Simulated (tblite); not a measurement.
**Molecular dynamics, with input and output: C$_{3}$F$_{8}$**

System: C$_{3}$F$_{8}$ (perfluoropropane).
Method: GFN2-xTB Langevin dynamics, gas phase (tblite 0.8.0).

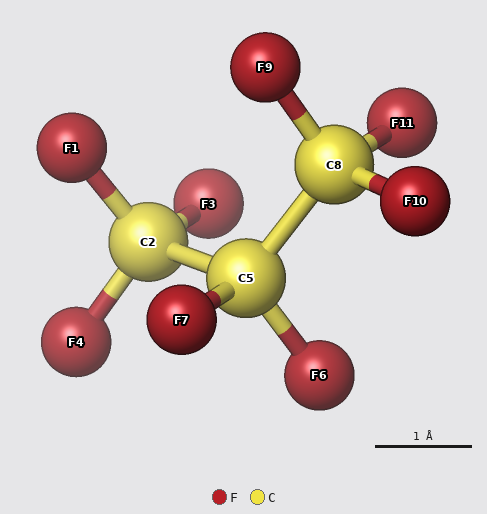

*The starting structure (ball-and-stick view, seen at a tilt; atoms are numbered from 1 in the order of the input).*

Input:
```
{"job": {"kind": "md", "xc": "GFN2-xTB", "basis": "xTB", "temperature": 600, "steps": 2000, "every": 50}, "charge": 0, "multiplicity": 1}
F      1.106509     1.201160    -1.167685
C      1.271354     0.311017    -0.195882
F      1.483484     0.969140     0.937853
F      2.352399    -0.404844    -0.468483
C      0.023899    -0.615554    -0.073730
F      0.243618    -1.517305     0.897870
F     -0.135273    -1.289107    -1.225175
C     -1.288561     0.162427     0.245170
F     -1.559938     1.044087    -0.710205
F     -2.310449    -0.675528     0.338561
F     -1.181617     0.817178     1.395742
```

The first line tells a small driver script what to run in tblite; the rest is the geometry in Å.

Run on 1 CPU thread, shared host.

Launch command:
```bash
OMP_NUM_THREADS=1 python <driver script> task.json out
```

The program's output:
```
t/fs     T/K      E/eV
    0.0   526.4  -1204.37759
   25.0   360.9  -1203.87824
   50.0   625.9  -1203.86154
   75.0   457.8  -1203.68678
  100.0   479.7  -1203.77017
  125.0   356.1  -1203.68064
  150.0   529.3  -1203.76083
  175.0   698.9  -1203.89827
  200.0   590.4  -1203.88093
  225.0   647.3  -1203.85440
  250.0   609.3  -1203.84566
  275.0   446.2  -1203.62400
  300.0   537.4  -1203.49920
  325.0   567.1  -1203.63871
  350.0   408.2  -1203.60727
  375.0   657.2  -1203.62864
  400.0   635.3  -1203.42566
  425.0   879.6  -1203.67085
  450.0   691.9  -1203.62444
  475.0   533.3  -1203.45468
  500.0   676.4  -1203.64607
  525.0   789.6  -1203.77887
  550.0   671.3  -1203.56135
  575.0   522.9  -1203.53238
  600.0   549.3  -1203.36003
  625.0   559.2  -1203.68836
  650.0   473.2  -1203.60148
  675.0   563.9  -1203.52474
  700.0   507.6  -1203.63752
  725.0   402.1  -1203.51508
  750.0   587.8  -1203.54753
  775.0   763.7  -1203.93698
  800.0   678.4  -1203.67320
  825.0   577.3  -1203.34469
  850.0   701.8  -1203.52941
  875.0   837.8  -1203.82301
  900.0   436.0  -1203.73630
  925.0   378.3  -1203.69397
  950.0   438.3  -1203.62939
  975.0   593.0  -1203.79096
 1000.0   613.3  -1203.74778
```

Trajectory as extended XYZ (Å, eV, eV/Å), 9 of the 41 frames kept, from step=0 to step=40:
```
11
Properties=species:S:1:pos:R:3:forces:R:3 step=0 time_fs=0.0 energy=-1204.37759 temperature=526.4
F     1.1065    1.2012   -1.1677   -0.0044  -0.0014  -0.0009
C     1.2714    0.3110   -0.1959   -0.0014   0.0003  -0.0033
F     1.4835    0.9691    0.9379   -0.0001   0.0021   0.0055
F     2.3524   -0.4048   -0.4685    0.0052  -0.0040  -0.0011
C     0.0239   -0.6156   -0.0737    0.0010  -0.0038   0.0034
F     0.2436   -1.5173    0.8979   -0.0003   0.0041  -0.0028
F    -0.1353   -1.2891   -1.2252   -0.0008   0.0048   0.0007
C    -1.2886    0.1624    0.2452    0.0025   0.0034   0.0013
F    -1.5599    1.0441   -0.7102    0.0026   0.0008  -0.0035
F    -2.3104   -0.6755    0.3386   -0.0066  -0.0071  -0.0004
F    -1.1816    0.8172    1.3957    0.0024   0.0009   0.0011
11
Properties=species:S:1:pos:R:3:forces:R:3 step=5 time_fs=125.0 energy=-1203.68064 temperature=356.1
F     1.1763    0.7817   -1.2829   -0.4686  -0.0938   0.2152
C     1.0817    0.1604   -0.1234   -2.8549   0.0386   0.9804
F     1.0976    1.0306    0.8820   -0.0135   0.8412  -0.0500
F     2.0569   -0.5992    0.0550    3.4638  -2.1441   0.0234
C    -0.2239   -0.7762    0.0832   -1.2312  -0.2932  -1.8992
F    -0.1854   -1.7682    1.0223    0.6030   1.2865  -0.9722
F    -0.4267   -1.3995   -1.1613    0.2716   0.4736   1.5033
C    -1.4717    0.1364    0.3499   -1.4614  -1.3610  -2.2019
F    -1.7306    0.8667   -0.7916    0.8136   0.0028   1.4156
F    -2.6486   -0.5769    0.4455    1.4123   0.4681   0.5546
F    -1.2623    0.8330    1.4132   -0.5347   0.7813   0.4308
11
Properties=species:S:1:pos:R:3:forces:R:3 step=10 time_fs=250.0 energy=-1203.84566 temperature=609.3
F     1.2395   -0.2778   -1.5967   -0.4520  -0.4853   2.1776
C     1.1110   -0.3550   -0.2189    0.6715   0.6128  -0.1425
F     1.2132    0.9171    0.2304   -0.2118  -0.7913  -0.2443
F     2.1864   -0.9968    0.2856   -1.2083   0.2425  -0.6571
C    -0.2976   -0.9792    0.2616    0.9562  -2.1876  -0.1310
F    -0.2111   -1.7976    1.3879    0.2805   1.7276  -0.7530
F    -0.6517   -1.9156   -0.6618   -0.0254   0.7426  -0.1993
C    -1.4012    0.0961    0.3428    0.3772  -0.3566  -1.5315
F    -1.1964    0.9404   -0.6696    0.0694   0.2214  -0.5620
F    -2.6002   -0.3820    0.2117   -1.1727  -1.1431  -0.5777
F    -1.4422    0.7837    1.4044    0.7153   1.4168   2.6208
11
Properties=species:S:1:pos:R:3:forces:R:3 step=15 time_fs=375.0 energy=-1203.62864 temperature=657.2
F     1.2029   -0.9511   -1.3661    1.0036  -0.1223  -1.8501
C     1.1649   -0.5926   -0.1181    0.8141  -0.4724   0.8007
F     1.3214    0.7025   -0.1262    0.6232   0.7089   0.8359
F     2.1782   -1.1892    0.5296   -0.1189   0.4170  -0.0687
C    -0.1903   -1.1481    0.3219   -1.0525   1.7855  -0.3828
F    -0.3868   -1.6388    1.5089    0.6186  -0.7289   1.8874
F    -0.3422   -2.1346   -0.5179   -1.3073  -1.7730  -0.9162
C    -1.3040   -0.0298    0.2125    0.1527  -0.1033  -0.0337
F    -0.8897    1.0428   -0.4521   -0.8627  -0.2422  -1.1081
F    -2.4635   -0.5381   -0.2238    0.6436   0.6236  -0.0887
F    -1.4713    0.4471    1.4279   -0.5143  -0.0927   0.9244
11
Properties=species:S:1:pos:R:3:forces:R:3 step=20 time_fs=500.0 energy=-1203.64607 temperature=676.4
F     1.7119   -0.6360   -1.3179   -0.6732   0.5073  -1.5407
C     1.5073   -0.8129   -0.0510   -1.3161  -0.8165   0.7294
F     1.6952    0.3524    0.5407    0.8980   0.0018   0.5071
F     2.3215   -1.8234    0.2236    0.5765   0.3534   1.1301
C     0.0714   -1.2834    0.4373   -0.6712  -1.7138  -0.0603
F     0.1183   -1.4400    1.8310    0.1277   0.4833  -1.9836
F    -0.1789   -2.5389   -0.0293    0.4647   0.3556   0.0874
C    -1.2279   -0.4200    0.0363    0.6932  -2.1931   2.4674
F    -0.9513    0.4687   -0.8358   -0.1884   1.0119  -1.2097
F    -2.2706   -1.2303   -0.3289    1.3334   1.3004   0.3628
F    -1.4610    0.1352    1.2341   -1.2448   0.7098  -0.4899
11
Properties=species:S:1:pos:R:3:forces:R:3 step=25 time_fs=625.0 energy=-1203.68836 temperature=559.2
F     1.5949   -0.2388   -1.2940    0.6466  -0.2093   1.2376
C     1.5925   -0.7656   -0.0661   -1.5166  -1.3737   0.7609
F     1.9886    0.0099    0.9458    0.3791   0.5857  -1.1870
F     2.3039   -1.8828    0.0060    0.9964   0.1693  -0.6986
C     0.1622   -1.2857    0.4214    0.6990  -2.4551  -0.1060
F     0.2654   -1.3380    1.7485    0.0075   0.1349   0.5446
F    -0.1033   -2.6171    0.1073    0.7247   1.0945  -0.4187
C    -1.0263   -0.4756    0.0339    0.1448   1.2255  -0.1787
F    -0.6977    0.3704   -0.9576   -0.6484  -0.0533  -0.0668
F    -2.0684   -1.1891   -0.3125   -0.2918   0.2154   0.0136
F    -1.2454    0.2671    1.1092   -1.1413   0.6661   0.0992
11
Properties=species:S:1:pos:R:3:forces:R:3 step=30 time_fs=750.0 energy=-1203.54753 temperature=587.8
F     1.2559    0.2051   -1.0813    1.0160   0.6110  -1.5348
C     1.3750   -0.6049   -0.0812    0.7053  -0.9212   0.3858
F     1.9386    0.0260    0.8916    0.7499   1.5374   1.5113
F     2.1415   -1.6772   -0.2400    1.0368  -0.1668  -1.3557
C     0.0677   -1.1550    0.3137   -2.5952  -1.5747  -0.4184
F     0.0223   -1.2240    1.6364   -0.5346   0.0885   0.5424
F    -0.0299   -2.4389   -0.1402    0.2181  -0.1543   0.1033
C    -1.2239   -0.4849   -0.3430    1.2665  -0.2117   3.0382
F    -0.9560   -0.1299   -1.5678   -1.0729   0.3734  -0.1274
F    -2.1979   -1.3596   -0.2251   -0.4921   0.1035  -0.7225
F    -1.5017    0.5074    0.5553   -0.2979   0.3149  -1.4221
11
Properties=species:S:1:pos:R:3:forces:R:3 step=35 time_fs=875.0 energy=-1203.82301 temperature=837.8
F     1.1094    0.0533   -1.7823   -0.3166   0.1758   1.1061
C     1.2504   -0.5776   -0.5633    0.0838   1.8889  -1.2405
F     1.6534    0.2866    0.3580    0.2330   0.1721  -0.3777
F     2.1961   -1.4296   -0.8272    0.4642  -0.8666   0.6154
C    -0.0677   -1.2006   -0.1165    1.5224  -1.3784   1.4566
F     0.0805   -1.3932    1.2863   -0.4989  -0.1885  -2.0237
F    -0.0685   -2.3619   -0.7942   -0.4083  -0.7619   0.6032
C    -1.3978   -0.5419   -0.4267    1.9553   1.3658   1.3223
F    -1.5392   -0.4799   -1.6870   -0.5401   0.3392  -2.7375
F    -2.3355   -1.2370    0.0760   -2.0146  -0.8936   1.1426
F    -1.3736    0.7052    0.0661   -0.4802   0.1472   0.1331
11
Properties=species:S:1:pos:R:3:forces:R:3 step=40 time_fs=1000.0 energy=-1203.74778 temperature=613.3
F     0.9756    0.1410   -1.6882   -0.5398   0.1096  -1.0483
C     1.0799   -0.5089   -0.5405   -0.9092   1.7289  -0.5189
F     0.9373    0.4725    0.3671    1.3865   0.3260   0.5874
F     2.2334   -1.0717   -0.6004    1.1160  -0.6555   0.8893
C    -0.1021   -1.3646   -0.1638   -0.9966  -1.3135  -0.1960
F     0.0335   -1.5223    1.1728   -0.3790  -0.6584  -0.4491
F    -0.0676   -2.6001   -0.8088   -0.3722   1.4395   1.0355
C    -1.4875   -0.5617   -0.4820    0.8104  -2.1525   0.6528
F    -1.7108   -0.8394   -1.7720   -0.7887   0.2558   0.6773
F    -2.4525   -0.9742    0.3912    0.6707   0.0269  -1.4210
F    -1.3695    0.7115   -0.2993    0.0020   0.8933  -0.2090
```

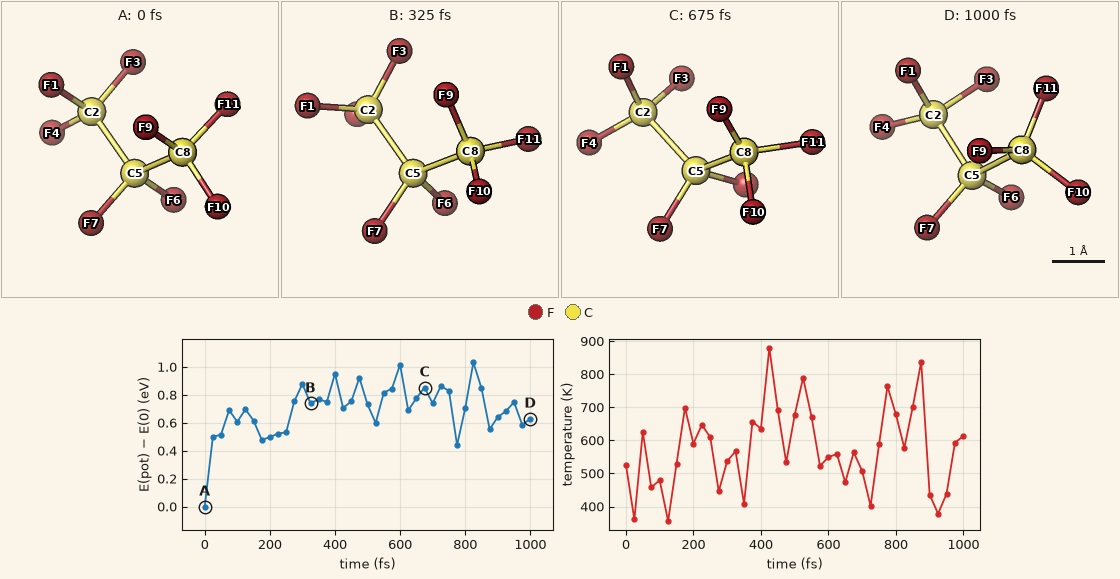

*Frames of the molecular dynamics (ball-and-stick, seen at a tilt) above the curves, on which the letters mark them.*

The trajectory kept here has 41 frames over 1000 fs. The temperature starts at 526 K, ranges from 356 to 880 K and averages 587 K over the second half. The potential energy ends 0.630 eV above its first value. After an unweighted best fit of the last frame on the first, the root-mean-square displacement is 0.35 Å.

Summary:

- outcome: finished
- mean temperature over the second half: 587 K
- trajectory: 41 frames kept, 1000 fs
- wall time: 36 s
- peak memory: 0.18 GiB

Hardware used: one thread of Intel Xeon at 2.5 GHz. The machine was shared with other jobs.
